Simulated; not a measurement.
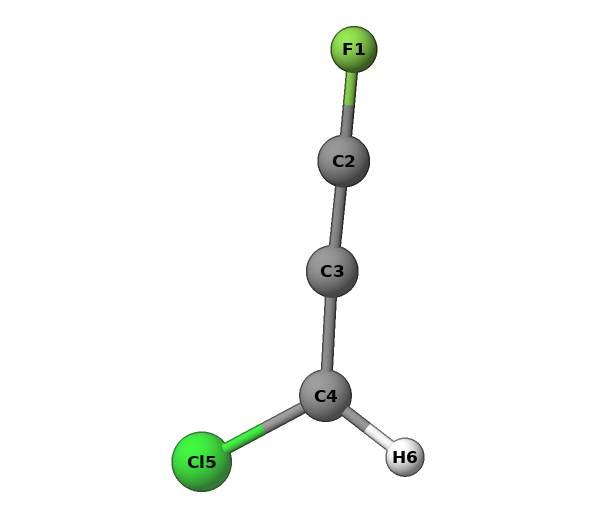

Numbered structure. Charge +1, singlet. The computed structure is the end point of a PBE0-D4/def2-TZVP optimisation. No frequency run is at hand to confirm it as a minimum.

Give these bond angles: F1–C2–C3, C2–C3–C4, C3–C4–Cl5, C3–C4–H6, Cl5–C4–H6.

| angle | degrees |
| --- | --- |
| F1–C2–C3 | 179.3 |
| C2–C3–C4 | 177.0 |
| C3–C4–Cl5 | 123.3 |
| C3–C4–H6 | 120.4 |
| Cl5–C4–H6 | 116.3 |

Run time: a run of the PBE0-D4/def2-TZVP calculation behind this (6 atoms in its input) took 20 s of wall time on 2 threads of Intel Xeon 6975P-C. The host was shared, so the time is rough. The program was a development build.
